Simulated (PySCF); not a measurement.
## CH2AlNS: single-point calculation

System: CH2AlNS (AlH2(NCS)), SMILES [H][Al]([H])[N]=C=S.
Method: MP2/jun-cc-pV(D+d)Z, RHF, sfX2C, IEF-PCM solvent dichloromethane (PySCF 2.14.0).

The geometry comes from this level: GFN2-xTB.

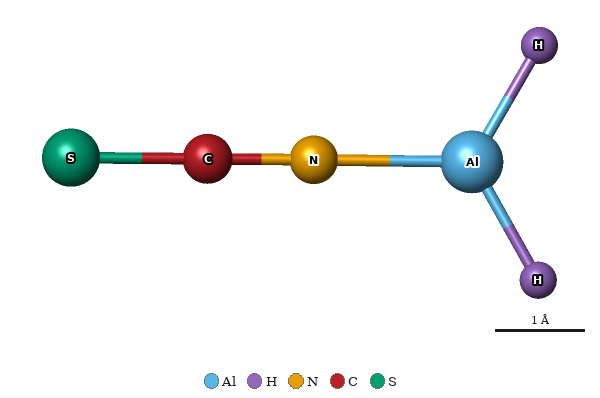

Figure 1. The structure as given in the input (ball-and-stick view, seen on its broad side). Sticks mark near contacts. Bond lengths as drawn: Al–H 1.53 Å, Al–N 1.79 Å, C–N 1.20 Å and C–S 1.55 Å.

Input file (input.py)
```python
# AlH2(NCS)
from pyscf import gto, mp, solvent
from pyscf import df

molecule = gto.Mole()
molecule.atom = '''
Al       0.651170       1.127960      -0.004460
H        2.184710       1.108260       0.048360
H       -0.120470       2.453950      -0.032570
N       -0.249290      -0.418940      -0.021470
C       -0.848420      -1.463820      -0.005350
S       -1.617690      -2.807410       0.015490
'''
molecule.basis = 'jun-cc-pv(d+d)z'
molecule.spin = 0
molecule.verbose = 3
molecule.max_memory = 1860
molecule.build()

myscf = molecule.RHF()
myscf = myscf.x2c()
myscf = myscf.density_fit(auxbasis=df.aug_etb(molecule, beta=2.0))
myscf = myscf.PCM()
myscf.with_solvent.method = 'IEF-PCM'
myscf.with_solvent.eps = 8.93
myscf.diis_space = 16
myscf.max_cycle = 66
myscf.diis = False
myscf.kernel()

pt = mp.MP2(myscf).run()
energy = pt.e_tot
print('E(%s) = %.9f' % ('MP2', energy))
```

Hardware: 1 thread of Intel Xeon (Granite Rapids), 64 GiB of memory available, shared host.

Launch command:
```bash
OMP_NUM_THREADS=1 python input.py
```

What the program printed
```
WARN: PCM is an experimental feature. It is still in testing.
Features and APIs may be changed in the future.

converged SCF energy = -734.387581792765
E(DFRMP2) = -734.954560731723  E_corr = -0.566978938957752
E(SCS-DFRMP2) = -734.935716244407  E_corr = -0.548134451641154
E(MP2) = -734.954560732
```

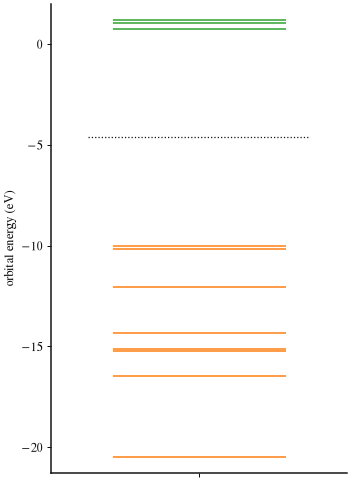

Figure 2. Orbital energies near the frontier (SCF reference); the dotted line parts filled from empty levels, and levels within 0.02 eV of each other stand side by side. Highest filled −10.02 eV, lowest empty 0.74 eV, 10.76 eV apart.

Results in brief

```tsv
quantity	value
outcome	converged
total energy	−734.954561 hartree
SCF energy	−734.387582 hartree
correlation energy	−0.566979 hartree
solvation energy	−0.009951 hartree
basis functions	100
HOMO of the SCF reference	−10.01 eV
LUMO of the SCF reference	0.74 eV
wall time	34 s
peak memory	0.36 GiB
```

Notes

Settings chosen away from the usual ones: tied set to false; solver set to none (from DIIS); diis_space set to 16; max_iter set to 66.
